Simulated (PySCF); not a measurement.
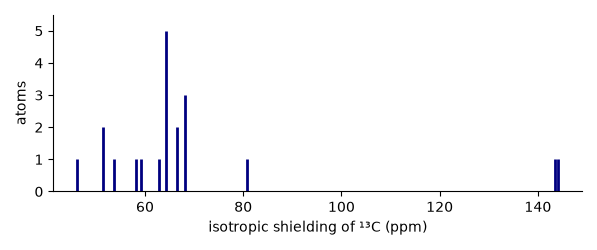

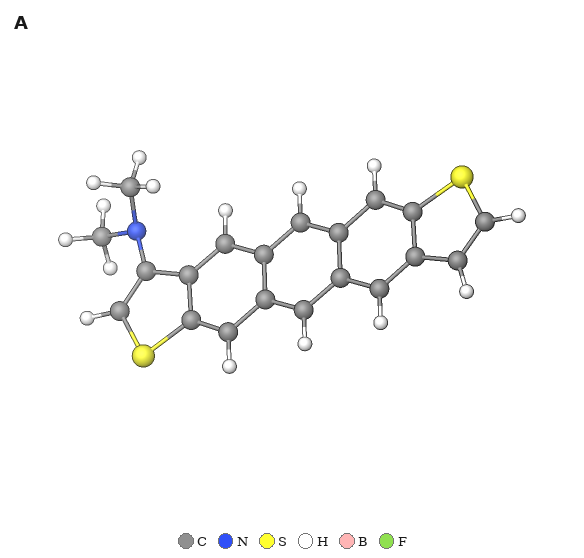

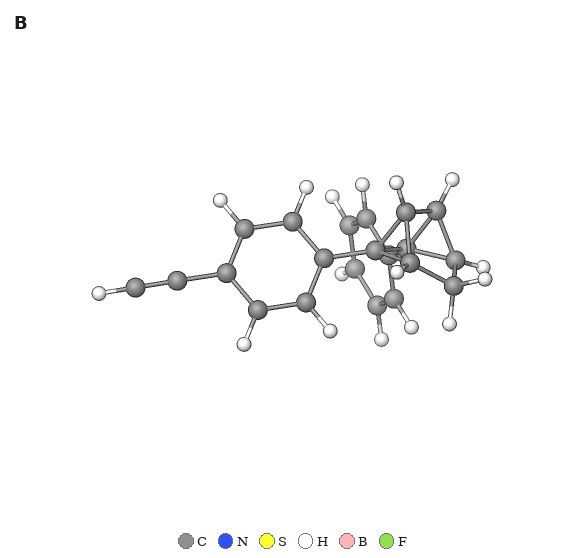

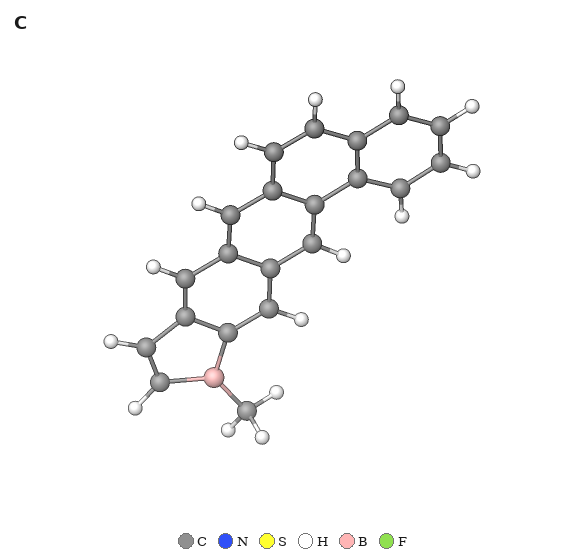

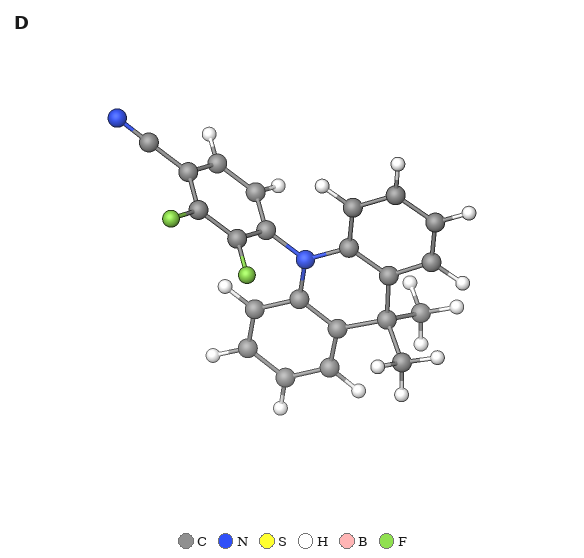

The sticks are computed shieldings of one of the molecules, for one fixed geometry (GFN2-xTB) with near-equal lines merged to their mean. Low shielding means a high chemical shift. Method: GIAO OPBE/pcSseg-1 NMR shielding, non-relativistic, gas phase (PySCF 2.14.0).

**Match the spectrum to a structure.**

A, `CN(C)c1csc2cc3cc4cc5ccsc5cc4cc3cc12`. Its 20 C atoms give lines at 46.2, 51.5 (2 atoms), 53.6, 58.2, 59.1, 62.9, 64.3 (5 atoms), 66.5 (2 atoms), 68.1 (3 atoms), 80.8, 143.4, 144.1 ppm.

The geometry is semi-empirical. Around B such bond lengths and angles can be off by a tenth of an ångström or more and by several degrees, and values that hang on the shape move with them.

Run times: 4 timed runs behind this (OPBE/pcSseg-1 NMR shielding; inputs of 37 to 42 atoms) took 52 to 97 s of wall time each, on 1 to 2 threads of AMD EPYC 7R43 or Arm Neoverse N1. The hosts were shared, so the times are rough.
